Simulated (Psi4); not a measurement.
Excited-state calculation of SiH5 (charge −1) (part 1 of 3)

SiH5, charge −1, SMILES [H][Si-]([H])([H])([H])[H], computed with EOM-CCSD/aug-pcseg-0, RHF (Psi4 1.11).

The geometry comes from this level: GFN2-xTB.

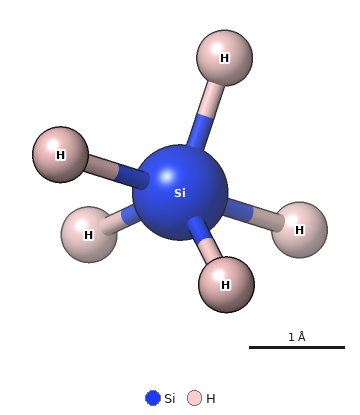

Fig. 1: The input geometry (ball-and-stick view, seen at a tilt).

Input file (calc.py):
```python
import psi4

psi4.set_memory(1600000000)
psi4.set_num_threads(1)
psi4.set_output_file('psi4.out', False)

geom = psi4.geometry("""
-1 1
Si    -0.000240     0.000230     0.001470
H     -0.019890    -0.007790     1.639910
H      0.021790     0.007860    -1.642440
H      1.490630     0.011850     0.019200
H     -0.757550     1.285100    -0.002620
H     -0.734730    -1.297250    -0.015520
symmetry c1
""")

psi4.set_options({
    'basis': 'aug-pcseg-0',
    'reference': 'rhf',
    'roots_per_irrep': [3],
})

E, wfn = psi4.properties('eom-ccsd', properties=['oscillator_strength'], return_wfn=True)
print(f'eom-ccsd energy: {E:.10f} Eh')
```

Hardware: 1 thread of AMD EPYC (Zen 3), 192 GiB of memory available, shared host.

Launch command:
```bash
python calc.py
```

The program's output:
```
Psi4 1.11 release

    Primary   basis highest AM E, G, H:  7, 6, 3
    Auxiliary basis highest AM E, G, H:  7, 7, 4
    Onebody   basis highest AM E, G, H:  -, -, -
    Solid Harmonics ordering:            Gaussian

   => Loading Basis Set <=

    Name: AUG-PCSEG-0
    Role: ORBITAL
    Keyword: BASIS

         ---------------------------------------------------------
                                   SCF
                              RHF Reference
                        1 Threads,   1525 MiB Core
         ---------------------------------------------------------

  ==> Geometry <==

    Molecular point group: c1
    Full point group: C1

    Geometry (in Angstrom), charge = -1, multiplicity = 1:

       Center              X                  Y                   Z               Mass
    ------------   -----------------  -----------------  -----------------  -----------------
         SI          -0.000044261692     0.000042124920     0.000269233186    27.976926534650
         H           -0.019694261692    -0.007977875080     1.638709233186     1.007825032230
         H            0.021985738308     0.007672124920    -1.643640766814     1.007825032230
         H            1.490825738308     0.011662124920     0.017999233186     1.007825032230
         H           -0.757354261692     1.284912124920    -0.003820766814     1.007825032230
         H           -0.734534261692    -1.297437875080    -0.016720766814     1.007825032230

  Running in c1 symmetry.

  Rotational constants: A =      2.50746  B =      1.91806  C =      1.91689 [cm^-1]
  Rotational constants: A =  75171.82605  B =  57501.97236  C =  57467.01053 [MHz]
  Nuclear repulsion =   26.139781458618401

  Charge       = -1
  Multiplicity = 1
  Electrons    = 20
  Nalpha       = 10
  Nbeta        = 10

  ==> Algorithm <==

  SCF Algorithm Type is PK.
  DIIS enabled.
  MOM disabled.
  Fractional occupation disabled.
  Guess Type is SAD.
  Energy threshold   = 1.00e-10
  Density threshold  = 1.00e-10
  Integral threshold = 1.00e-12

  ==> Primary Basis <==

  Basis Set: AUG-PCSEG-0
    Blend: AUG-PCSEG-0
    Number of shells: 24
    Number of basis functions: 32
    Number of Cartesian functions: 32
    Spherical Harmonics?: true
    Max angular momentum: 1

  ==> Integral Setup <==

  Using in-core PK algorithm.
   Calculation information:
      Number of atoms:                   6
      Number of AO shells:              24
      Number of primitives:             37
      Number of atomic orbitals:        32
      Number of basis functions:        32

      Integral cutoff                 1.00e-12
      Number of threads:                 1

  Performing in-core PK
  Using 279312 doubles for integral storage.
  We computed 45150 shell quartets total.
  Whereas there are 45150 unique shell quartets.

  ==> DiskJK: Disk-Based J/K Matrices <==

    J tasked:                  Yes
    K tasked:                  Yes
    wK tasked:                  No
    Memory [MiB]:             1144
    Schwarz Cutoff:          1E-12

  Minimum eigenvalue in the overlap matrix is 2.7032874848E-04.
  Reciprocal condition number of the overlap matrix is 3.4171979478E-05.
    Using symmetric orthogonalization.

  ==> Pre-Iterations <==

  SCF Guess: Superposition of Atomic Densities via on-the-fly atomic UHF (no occupation information).

   -------------------------
    Irrep   Nso     Nmo
   -------------------------
     A         32      32
   -------------------------
    Total      32      32
   -------------------------

  ==> Iterations <==

                        Total Energy        Delta E     RMS |[F,P]|

   @RHF iter SAD:  -290.98770077115557   -2.90988e+02   0.00000e+00
   @RHF iter   1:  -291.28347343668838   -2.95773e-01   5.23580e-03 ADIIS/DIIS
   @RHF iter   2:  -291.31314152469054   -2.96681e-02   1.37481e-03 ADIIS/DIIS
   @RHF iter   3:  -291.31479073015123   -1.64921e-03   3.26604e-04 ADIIS/DIIS
   @RHF iter   4:  -291.31500711319632   -2.16383e-04   4.63884e-05 DIIS
   @RHF iter   5:  -291.31501196216198   -4.84897e-06   4.46392e-06 DIIS
   @RHF iter   6:  -291.31501201177718   -4.96152e-08   7.38390e-07 DIIS
   @RHF iter   7:  -291.31501201396378   -2.18660e-09   1.94643e-07 DIIS
   @RHF iter   8:  -291.31501201416859   -2.04807e-10   5.55568e-08 DIIS
   @RHF iter   9:  -291.31501201418831   -1.97247e-11   8.07517e-09 DIIS
   @RHF iter  10:  -291.31501201418871   -3.97904e-13   1.14190e-09 DIIS
   @RHF iter  11:  -291.31501201418854    1.70530e-13   1.49749e-10 DIIS
   @RHF iter  12:  -291.31501201418894   -3.97904e-13   1.65012e-11 DIIS
  Energy and wave function converged.

  ==> Post-Iterations <==

    Orbital Energies [Eh]
    ---------------------

    Doubly Occupied:

       1A    -68.539823     2A     -5.855196     3A     -4.061340
       4A     -4.061338     5A     -4.059574     6A     -0.534829
       7A     -0.287734     8A     -0.287634     9A     -0.265337
      10A     -0.077561

    Virtual:

      11A      0.211164    12A      0.223625    13A      0.223664
      14A      0.238371    15A      0.238406    16A      0.241922
      17A      0.257737    18A      0.265351    19A      0.266100
      20A      0.435717    21A      0.435961    22A      0.495869
      23A      0.530853    24A      0.747100    25A      1.039966
      26A      1.040104    27A      1.158636    28A      1.237053
      29A      1.270433    30A      1.286493    31A      1.307046
      32A      1.307218

    Final Occupation by Irrep:
              A
    DOCC [    10 ]
    NA   [    10 ]
    NB   [    10 ]

  @RHF Final Energy:  -291.31501201418894

   => Energetics <=

    Nuclear Repulsion Energy =             26.1397814586184012
    One-Electron Energy =                -458.8488553213333603
    Two-Electron Energy =                 141.3940618485260075
    Total Energy =                       -291.3150120141889374

Computation Completed

Properties will be evaluated at   0.000000,   0.000000,   0.000000 [a0]

Properties computed using the SCF density matrix

 Multipole Moments:

 ------------------------------------------------------------------------------------
     Multipole            Electronic (a.u.)      Nuclear  (a.u.)        Total (a.u.)
 ------------------------------------------------------------------------------------

 L = 1.  Multiply by 2.5417464519 to convert [e a0] to [Debye]
 Dipole X            :         -0.0028577            0.0011509           -0.0017068
 Dipole Y            :          0.0016005           -0.0010953            0.0005052
 Dipole Z            :          0.0230696           -0.0070006            0.0160689
 Magnitude           :                                                    0.0161672

 ------------------------------------------------------------------------------------

	total time  =          1 seconds =       0.02 minutes
 MINTS: Wrapper to libmints.

   Calculation information:
      Number of threads:                 1
      Number of atoms:                   6
      Number of AO shells:              24
      Number of SO shells:              24
      Number of primitives:             37
      Number of atomic orbitals:        32
      Number of basis functions:        32

      Number of irreps:                  1
      Integral cutoff                 1.00e-12
      Number of functions per irrep: [  32 ]

 OEINTS: Overlap, kinetic, potential, dipole, and quadrupole integrals
         stored in file 35.

      Computing two-electron integrals...done
      Computed 129878 non-zero two-electron integrals.
        Stored in file 33.

	Wfn Parameters:
	--------------------
	Wavefunction         = EOM_CCSD
	Number of irreps     = 1
	Number of MOs        = 32
	Number of active MOs = 32
	AO-Basis             = NONE
	Semicanonical        = false
	Reference            = RHF
	Print Level          = 1

	IRREP	# MOs	# FZDC	# DOCC	# SOCC	# VIRT	# FZVR
	-----	-----	------	------	------	------	------
	 A	   32	    0	    10	    0	    22	    0
	Transforming integrals...
	IWL integrals will be deleted.
	(OO|OO)...
	Presorting SO-basis two-electron integrals.
	Sorting File: SO Ints (nn|nn) nbuckets = 1
	Constructing frozen core operators
	Starting first half-transformation.
	Sorting half-transformed integrals.
	First half integral transformation complete.
	Starting second half-transformation.
	Two-electron integral transformation complete.
	(OO|OV)...
	Starting second half-transformation.
	Two-electron integral transformation complete.
	(OO|VV)...
	Starting second half-transformation.
	Two-electron integral transformation complete.
	(OV|OO)...
	Starting first half-transformation.
	Sorting half-transformed integrals.
	First half integral transformation complete.
	Starting second half-transformation.
	Two-electron integral transformation complete.
	(OV|OV)...
	Starting second half-transformation.
	Two-electron integral transformation complete.
	(OV|VV)...
	Starting second half-transformation.
	Two-electron integral transformation complete.
	(VV|OO)...
	Starting first half-transformation.
	Sorting half-transformed integrals.
	First half integral transformation complete.
	Starting second half-transformation.
	Two-electron integral transformation complete.
	(VV|OV)...
	Starting second half-transformation.
	Two-electron integral transformation complete.
	(VV|VV)...
	Starting second half-transformation.
	Two-electron integral transformation complete.
	Frozen core energy     =      0.00000000000000

	Size of irrep 0 of <ab|cd> integrals:      0.234 (MW) /      1.874 (MB)
	Total:                                     0.234 (MW) /      1.874 (MB)

	Size of irrep 0 of <ia|bc> integrals:      0.106 (MW) /      0.852 (MB)
	Total:                                     0.106 (MW) /      0.852 (MB)

	Size of irrep 0 of tijab amplitudes:       0.048 (MW) /      0.387 (MB)
	Total:                                     0.048 (MW) /      0.387 (MB)

	Nuclear Rep. energy          =     26.13978145861840
	SCF energy                   =   -291.31501201418894
	One-electron energy          =   -458.84885532017017
	Two-electron energy          =    141.39406184736271
	Reference energy             =   -291.31501201418905

	total time  =          0 seconds =       0.00 minutes
            **************************
            *                        *
            *        CCENERGY        *
            *                        *
            **************************

    Nuclear Rep. energy (wfn)     =   26.139781458618401
    SCF energy          (wfn)     = -291.315012014188937
    Reference energy    (file100) = -291.315012014189051

    Input parameters:
    -----------------
    Wave function   =     EOM_CCSD
    Reference wfn   =     RHF
    Brueckner       =     No
    Memory (Mbytes) =     1600.0
    Maxiter         =     50
    R_Convergence   =     1.0e-07
    E_Convergence   =     1.0e-08
    Restart         =     Yes
    DIIS            =     Yes
    AO Basis        =     NONE
    ABCD            =     NEW
    Cache Level     =     2
    Cache Type      =     LOW
    Print Level     =     1
    Num. of threads =     1
    # Amps to Print =     10
    Print MP2 Amps? =     No
    Analyze T2 Amps =     No
    Print Pair Ener =     No
    Local CC        =     No
    SCS-MP2         =     False
    SCSN-MP2        =     False
    SCS-CCSD        =     False

MP2 correlation energy -0.0921649914480910
                Solving CC Amplitude Equations
                ------------------------------
  Iter             Energy              RMS        T1Diag      D1Diag    New D1Diag    D2Diag
  ----     ---------------------    ---------   ----------  ----------  ----------   --------
     0        -0.092164991448091    0.000e+00    0.000000    0.000000    0.000000    0.100462
     1        -0.109770645395758    5.488e-02    0.004179    0.011845    0.011845    0.128009
     2        -0.118118093066128    2.131e-02    0.007473    0.022152    0.022152    0.143575
     3        -0.118263956578343    4.936e-03    0.008602    0.026476    0.026476    0.145337
     4        -0.118299042121718    1.665e-03    0.008979    0.028095    0.028095    0.145780
     5        -0.118312145387109    5.664e-04    0.009098    0.028749    0.028749    0.145814
     6        -0.118305903354018    1.948e-04    0.009121    0.028931    0.028931    0.145793
     7        -0.118305768239935    8.263e-05    0.009126    0.028992    0.028992    0.145782
     8        -0.118306729057789    3.669e-05    0.009127    0.029010    0.029010    0.145781
     9        -0.118306275990991    1.891e-05    0.009128    0.029012    0.029012    0.145779
    10        -0.118306398605978    8.420e-06    0.009128    0.029010    0.029010    0.145779
    11        -0.118306394797354    2.861e-06    0.009127    0.029009    0.029009    0.145780
    12        -0.118306454154703    8.406e-07    0.009127    0.029009    0.029009    0.145780
    13        -0.118306479701567    2.710e-07    0.009127    0.029009    0.029009    0.145780
    14        -0.118306487185396    1.095e-07    0.009127    0.029009    0.029009    0.145780
    15        -0.118306486801038    4.397e-08    0.009128    0.029009    0.029009    0.145780

    Iterations converged.

    Largest TIA Amplitudes:
              9   6         0.0236670192
              9   8         0.0137869016
              7   9        -0.0100916757
              6  10         0.0100727877
              8  12        -0.0099957374
              5  11         0.0097171002
              7   1        -0.0091949627
              6   2        -0.0091860961
              8   5        -0.0085822207
              8  16         0.0057516579

    Largest TIjAb Amplitudes:
      9   9  12  12        -0.0601239127
      7   7   9   9        -0.0427423318
      6   6  10  10        -0.0427251723
      8   8  12  12        -0.0350288862
      9   9  11  11        -0.0341677681
      8   9  11  12        -0.0263559847
      9   8  12  11        -0.0263559847
      7   7  11  11        -0.0257029805
      6   6  11  11        -0.0256017107
      8   9  12  11        -0.0246885250

    SCF energy       (wfn)                    = -291.315012014188937
    Reference energy (file100)                = -291.315012014189051

    Opposite-spin MP2 correlation energy      =   -0.080840202390513
    Same-spin MP2 correlation energy          =   -0.011324789057578
    Singles MP2 correlation energy            =   -0.000000000000000
    MP2 correlation energy                    =   -0.092164991448091
      * MP2 total energy                      = -291.407177005637152
```

Cost: the Psi4 run behind this (6 atoms in its input) took 7.5 s on one thread of AMD EPYC 7R43 (Zen 3). The machine was shared with other jobs, which can slow a run.
